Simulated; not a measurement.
**BClH2: density, localisation and related maps**

```xyz
4

B     0.2925    0.0000    0.1689
H     0.2594    0.0000    1.3606
H     1.3080    0.0000   -0.4556
Cl   -1.2278    0.0000   -0.7089
```

Method: RHF/def2-SVP.

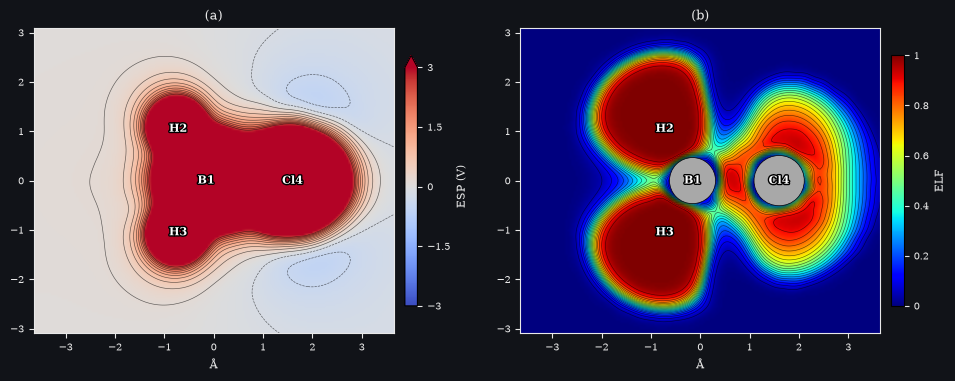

Figure 1. (a) molecular electrostatic potential; (b) electron localisation function on the molecular plane. Grey discs cover the atomic cores in the ELF map.

**What do the fields say about this system?**

Atoms in the plane: B, H and Cl. B–Cl (1.76 Å): the ELF peaks at about 0.95 between the atoms; a polar covalent bond. B–H (1.19 Å): the ELF climbs to about 1 towards the hydrogen, as it does in any bond to H (a covalent bond by its length). The ELF also peaks beside Cl4, away from the bonds: lone-pair regions. In this plane, outside the dense part of the molecule, the potential is most negative (−0.6 V) near Cl4.

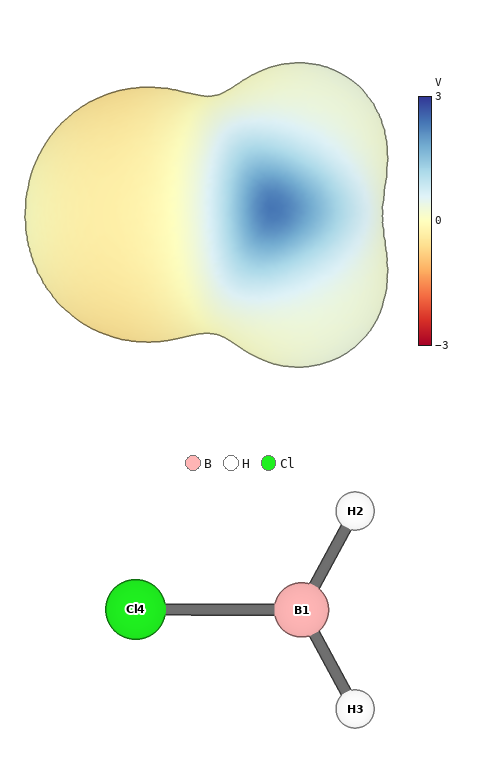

Figure 2. The molecular electrostatic potential painted on the density surface at 0.002 e/bohr³, seen across its widest extent; the colour scale runs from red (negative) to blue (positive). The bare structure is drawn below in the same view.

**Describe the electrostatic potential map.**

The most negative region (about −0.5 V) lies over Cl4, the most positive (about +2.3 V) over B1.

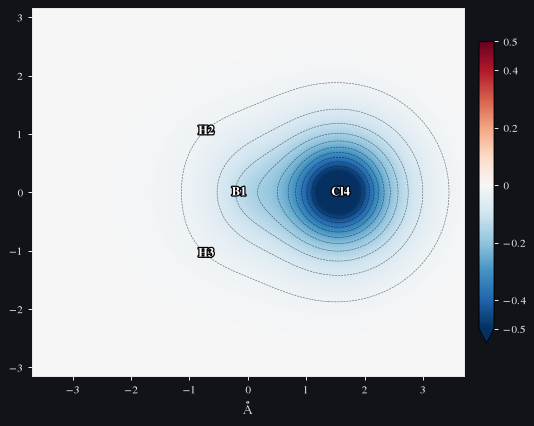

Figure 3. The HOMO−1 on a plane 0.8 Å above the molecular plane (values in Å⁻³ᐟ²; the overall sign is arbitrary).

**What is the character of this orbital?**

Its weight (Hirshfeld) is mainly on Cl4 (about 90 %); it changes sign across the molecular plane (π type). Its energy is −13.12 eV.

The run behind this (4 atoms in its input) took 1.1 s (wall time) on one thread of Arm Neoverse V2, with a peak memory of 0.088 GiB. Launch command: `dft run input.yaml --threads 1 --pin off --max-ram 2048MiB --backend cpu --events-out ev --progress --plain --runs-dir out`. The host was shared with other jobs. The program was a development build.
